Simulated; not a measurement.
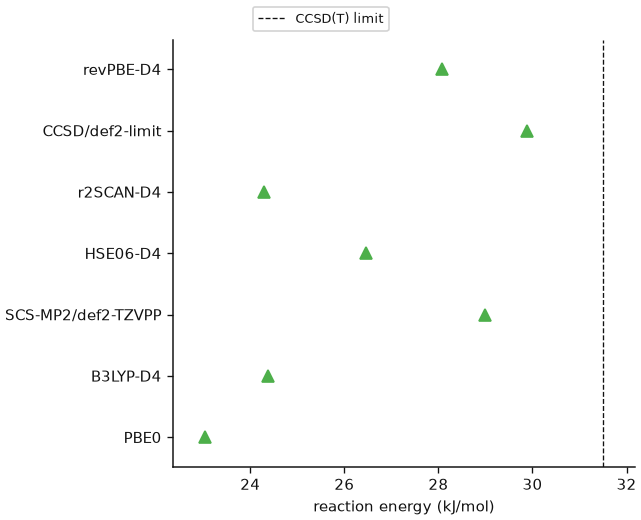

Electronic reaction energy of C₂H₇NS (CNCS) + H₂O (O) → CH₄OS (OCS) + CH₅N (CN) (SMILES in brackets) at several levels (functionals in def2-TZVPP unless a basis is named), isolated molecules at PBE0-D4 triple-zeta geometries, minima by their frequencies, no zero-point or thermal terms. The line is frozen-core CCSD(T) at the basis limit (MP2 extrapolated from triple and quadruple zeta, plus CCSD(T) less MP2 in a smaller set). No dispersion term is added to PBE0. The distance of SCS-MP2/def2-TZVPP to the limit includes basis error.

Q: What do zero-point energy and temperature add?

A: Zero-point change 4.5 kJ/mol; at 298.15 K and 1 bar the CCSD(T) limit plus thermal terms gives an enthalpy of reaction of 33.6 and a free energy of 29.4 kJ/mol (harmonic PBE0-D4 modes, ideal gas).

Q: Which level comes closest to the line (CCSD(T) limit), and which misses most?

A: Closest CCSD/def2-limit (29.9 kJ/mol), against 31.5 kJ/mol; farthest PBE0 (23.0 kJ/mol).

Caveats: one conformer of each flexible molecule.
